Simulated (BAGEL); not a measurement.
**C2H4O (oxirane) at 3 levels**

Wanted: a comparison of 3 runs (HF/STO-3G, B3LYP/6-31G*, PBE0/def2-SVP) of C2H4O (oxirane). 

The results are computed with BAGEL 1.2.2.

5 further runs of the same task are left out: 2 that didn't finish, 3 set aside as unsound or not needed.

**1. The structure to begin with**

C2H4O: 7 atoms, total charge 0, spin state singlet. As SMILES, `C1CO1`. The shape is that of a PBE0-D4/def2-TZVP optimisation.

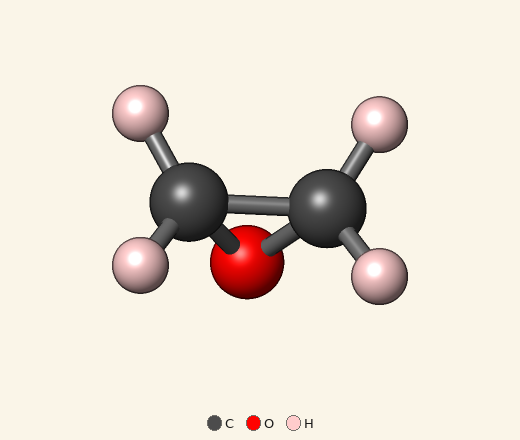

Viewed from a chosen angle; carbon dark grey, oxygen red, hydrogen pink.

**2. The energy at HF/STO-3G (run 1)**

Input file job.json:

```json
{ "bagel": [

{
  "title": "molecule",
  "basis": "sto-3g",
  "df_basis": "qzvpp-jkfit",
  "angstrom": "true",
  "geometry": [
    { "atom": "C", "xyz": [   -0.604500,   -0.272900,   -0.303700 ] },
    { "atom": "C", "xyz": [    0.650000,    0.164200,    0.297000 ] },
    { "atom": "O", "xyz": [   -0.339900,    1.100600,   -0.086300 ] },
    { "atom": "H", "xyz": [   -0.619200,   -0.584700,   -1.344900 ] },
    { "atom": "H", "xyz": [   -1.378400,   -0.703100,    0.326900 ] },
    { "atom": "H", "xyz": [    0.797000,    0.054800,    1.368500 ] },
    { "atom": "H", "xyz": [    1.556200,    0.173200,   -0.303300 ] }
  ]
},
{ "title": "hf", "df": "false" },
{ "title": "print", "file": "orbitals.molden", "orbitals": "true" }

]}
```

Started as:

```
BAGEL_NUM_THREADS=1 BAGEL job.json > job.out
```

What it wrote:

```text
* using 1 threads per process

  ===============================================================
  ===============================================================

  *** Geometry ***

  { "atom" : "C", "xyz" : [     -1.142339,     -0.515706,     -0.573910 ] },
  { "atom" : "C", "xyz" : [      1.228322,      0.310293,      0.561249 ] },
  { "atom" : "O", "xyz" : [     -0.642318,      2.079833,     -0.163083 ] },
  { "atom" : "H", "xyz" : [     -1.170118,     -1.104923,     -2.541493 ] },
  { "atom" : "H", "xyz" : [     -2.604798,     -1.328666,      0.617751 ] },
  { "atom" : "H", "xyz" : [      1.506112,      0.103557,      2.586090 ] },
  { "atom" : "H", "xyz" : [      2.940792,      0.327301,     -0.573154 ] },

  Number of auxiliary basis functions:      299

  Since a DF basis is specified, we compute 2- and 3-index integrals:
    o Being stored without compression. Storage requirement is 0.001 GB

  Number of basis functions:       19
  Number of electrons      :       24

    * METHOD: MOLECULE                             0.05

  *** RHF ***

  === Nuclear Repulsion ===
    75.7073980979

      * DIIS with orbital gradients will be used.

  === RHF iteration (sto-3g) ===
      0       -150.72018787          0.03892776           0.01
      1       -150.91389065          0.00824874           0.01
      2       -150.92624604          0.00247902           0.01
      3       -150.92701117          0.00047480           0.01
      4       -150.92705094          0.00018688           0.01
      5       -150.92705888          0.00005418           0.01
      6       -150.92705947          0.00001229           0.01
      7       -150.92705950          0.00000282           0.01
      8       -150.92705950          0.00000060           0.01
      9       -150.92705950          0.00000018           0.01
     10       -150.92705950          0.00000006           0.01
     11       -150.92705950          0.00000002           0.01
     12       -150.92705950          0.00000001           0.01
    * SCF iteration converged.

    * Permanent dipole moment:
           (   -0.169013,     0.538235,    -0.038670) a.u.

    * METHOD: HF                                   0.22

    * METHOD: PRINT                                0.00

  ===============================================================
```

Wall time 0.42 s (1 thread of Arm Neoverse V2, shared host).

**3. The energy at B3LYP/6-31G(d) (density fitting with qzvpp-jkfit, Cartesian functions) (run 2)**

Input file input.json:

```json
{ "bagel": [

{
  "title": "molecule",
  "basis": "6-31gs.json",
  "df_basis": "qzvpp-jkfit",
  "cartesian": "true",
  "geometry": [
    { "atom": "C", "xyz": [ -1.14233944, -0.51570626, -0.57390982 ] },
    { "atom": "C", "xyz": [  1.22832198,  0.31029303,  0.56124866 ] },
    { "atom": "O", "xyz": [ -0.64231791,  2.07983257, -0.16308336 ] },
    { "atom": "H", "xyz": [ -1.17011842, -1.10492287, -2.54149267 ] },
    { "atom": "H", "xyz": [ -2.60479849, -1.32866644,  0.61775147 ] },
    { "atom": "H", "xyz": [  1.50611172,  0.10355699,  2.58609020 ] },
    { "atom": "H", "xyz": [  2.94079180,  0.32730056, -0.57315393 ] }
  ]
},
{
  "title": "ks",
  "xc_func": "b3lyp"
},
{
  "title": "print",
  "file": "orbitals.molden",
  "orbitals": "true"
}

]}
```

The basis set 6-31G* is read from a file made from the Basis Set Exchange's data (not shown).

Started as:

```
BAGEL_NUM_THREADS=1 BAGEL input.json > input.out
```

What it wrote:

```text
* using 1 threads per process

  ===============================================================
  ===============================================================

  Cartesian basis functions are used
  *** Geometry ***

  { "atom" : "C", "xyz" : [     -1.142339,     -0.515706,     -0.573910 ] },
  { "atom" : "C", "xyz" : [      1.228322,      0.310293,      0.561249 ] },
  { "atom" : "O", "xyz" : [     -0.642318,      2.079833,     -0.163083 ] },
  { "atom" : "H", "xyz" : [     -1.170118,     -1.104923,     -2.541493 ] },
  { "atom" : "H", "xyz" : [     -2.604798,     -1.328666,      0.617751 ] },
  { "atom" : "H", "xyz" : [      1.506112,      0.103557,      2.586090 ] },
  { "atom" : "H", "xyz" : [      2.940792,      0.327301,     -0.573154 ] },

  Number of auxiliary basis functions:      351

  Since a DF basis is specified, we compute 2- and 3-index integrals:
    o Being stored without compression. Storage requirement is 0.008 GB

  Number of basis functions:       53
  Number of electrons      :       24

    * METHOD: MOLECULE                             0.08

  *** Kohn-Sham DFT ***

    * Removing 12633 points whose weight is below 1.00e-10
    * Grid points: 91709

  === Nuclear Repulsion ===
    75.7073981707

       - DIIS with orbital gradients will be used.

  === KS iteration (b3lyp / 6-31gs.json) ===
      0       -132.65350938          0.18910322           0.14
      1       -129.13959047          0.15315592           0.14
      2       -130.32520774          0.24836549           0.14
      3       -147.29878174          0.17935325           0.14
      4       -148.29126411          0.16886948           0.14
      5       -148.54114738          0.16499358           0.15
      6       -151.55722589          0.10324389           0.14
      7       -150.07668678          0.11670988           0.14
      8       -153.73766287          0.01563473           0.14
      9       -153.77772864          0.00637306           0.14
     10       -153.78564936          0.00120797           0.14
     11       -153.78592475          0.00012982           0.15
     12       -153.78592739          0.00003237           0.14
     13       -153.78592755          0.00001205           0.14
     14       -153.78592757          0.00000121           0.14
     15       -153.78592757          0.00000030           0.14
     16       -153.78592757          0.00000006           0.14
     17       -153.78592757          0.00000002           0.14
     18       -153.78592757          0.00000000           0.14
    * SCF iteration converged.

    * Permanent dipole moment:
           (   -0.223827,     0.712857,    -0.051170) a.u.

    * METHOD: KS                                   2.93

    * METHOD: PRINT                                0.01

  ===============================================================
```

It took 3.3 s on 1 thread of Arm Neoverse V2, shared host; peak memory 0.24 GiB.

**4. The energy at PBE0/def2-SVP (density fitting with qzvpp-jkfit) (run 3)**

Input file job.json:

```json
{ "bagel" : [

{
  "title" : "molecule",
  "basis" : "svp",
  "df_basis" : "qzvpp-jkfit",
  "angstrom" : true,
  "geometry" : [
    { "atom" : "C", "xyz" : [   -0.604500,   -0.272900,   -0.303700 ] },
    { "atom" : "C", "xyz" : [    0.650000,    0.164200,    0.297000 ] },
    { "atom" : "O", "xyz" : [   -0.339900,    1.100600,   -0.086300 ] },
    { "atom" : "H", "xyz" : [   -0.619200,   -0.584700,   -1.344900 ] },
    { "atom" : "H", "xyz" : [   -1.378400,   -0.703100,    0.326900 ] },
    { "atom" : "H", "xyz" : [    0.797000,    0.054800,    1.368500 ] },
    { "atom" : "H", "xyz" : [    1.556200,    0.173200,   -0.303300 ] }
  ]
},
{
  "title" : "ks",
  "xc_func" : "pbe0"
},
{
  "title" : "print",
  "file" : "orbitals.molden",
  "orbitals" : true
}

]}
```

Started as:

```
BAGEL_NUM_THREADS=1 BAGEL job.json > job.out
```

What it wrote:

```text
* using 1 threads per process

  ===============================================================
  ===============================================================

  *** Geometry ***

  { "atom" : "C", "xyz" : [     -1.142339,     -0.515706,     -0.573910 ] },
  { "atom" : "C", "xyz" : [      1.228322,      0.310293,      0.561249 ] },
  { "atom" : "O", "xyz" : [     -0.642318,      2.079833,     -0.163083 ] },
  { "atom" : "H", "xyz" : [     -1.170118,     -1.104923,     -2.541493 ] },
  { "atom" : "H", "xyz" : [     -2.604798,     -1.328666,      0.617751 ] },
  { "atom" : "H", "xyz" : [      1.506112,      0.103557,      2.586090 ] },
  { "atom" : "H", "xyz" : [      2.940792,      0.327301,     -0.573154 ] },

  Number of auxiliary basis functions:      299

  Since a DF basis is specified, we compute 2- and 3-index integrals:
    o Being stored without compression. Storage requirement is 0.009 GB

  Number of basis functions:       62
  Number of electrons      :       24

    * METHOD: MOLECULE                             0.07

  *** Kohn-Sham DFT ***

    * Removing 12633 points whose weight is below 1.00e-10
    * Grid points: 91709

  === Nuclear Repulsion ===
    75.7073980979

       - DIIS with orbital gradients will be used.

  === KS iteration (pbe0 / svp) ===
      0       -132.94426521          0.17790813           0.15
      1       -127.53047484          0.15773816           0.14
      2       -133.50352757          0.25370517           0.14
      3       -146.30637049          0.16024710           0.14
      4       -149.86183285          0.11719893           0.15
      5       -152.29885240          0.06885098           0.14
      6       -152.76826162          0.05083878           0.14
      7       -153.38357676          0.02067323           0.15
      8       -153.49632461          0.00130269           0.15
      9       -153.49678509          0.00019272           0.15
     10       -153.49679464          0.00002777           0.15
     11       -153.49679483          0.00000601           0.15
     12       -153.49679484          0.00000325           0.15
     13       -153.49679484          0.00000035           0.15
     14       -153.49679484          0.00000019           0.15
     15       -153.49679484          0.00000003           0.15
     16       -153.49679484          0.00000001           0.15
    * SCF iteration converged.

    * Permanent dipole moment:
           (   -0.226564,     0.721568,    -0.051805) a.u.

    * METHOD: KS                                   2.79

    * METHOD: PRINT                                0.01

  ===============================================================
```

It took 3.3 s on 1 thread of Arm Neoverse V2, shared host; peak memory 0.27 GiB.

**5. Overview of the runs**

```csv
run,level,integral approximation,Cartesian functions,energy (Eh),dipole moment (D),HOMO energy (eV),LUMO energy (eV),wall time
1,HF/STO-3G,none,no,-150.927060,1.44,-9.94,12.58,0.42 s
2,"B3LYP/6-31G* (density fitting with qzvpp-jkfit, Cartesian functions)",qzvpp-jkfit,yes,-153.785928,1.90,-7.28,2.89,3.3 s
3,PBE0/def2-SVP (density fitting with qzvpp-jkfit),qzvpp-jkfit,no,-153.496795,1.93,-7.72,2.29,3.3 s
```

**6. What came out**

| quantity | value |
| --- | --- |
| run 3: total energy | -153.49679 Eh |
| run 3: dipole moment | 1.93 D |
| run 3: HOMO energy | -7.72 eV |
| run 3: LUMO energy | 2.29 eV |
| run 3: HOMO–LUMO gap | 10.01 eV |

In words: The dipole moment (its size) runs from 1.44 D (HF/STO-3G) to 1.93 D (PBE0/def2-SVP). The two ends differ in method and basis. The HOMO–LUMO gap runs from 10.01 eV (PBE0/def2-SVP) to 22.52 eV (HF/STO-3G). Totals of different functionals can't be ranked against each other. In run 1 the basis is minimal, so the values are rough. All runs together took 7.1 s, the longest 3.3 s.
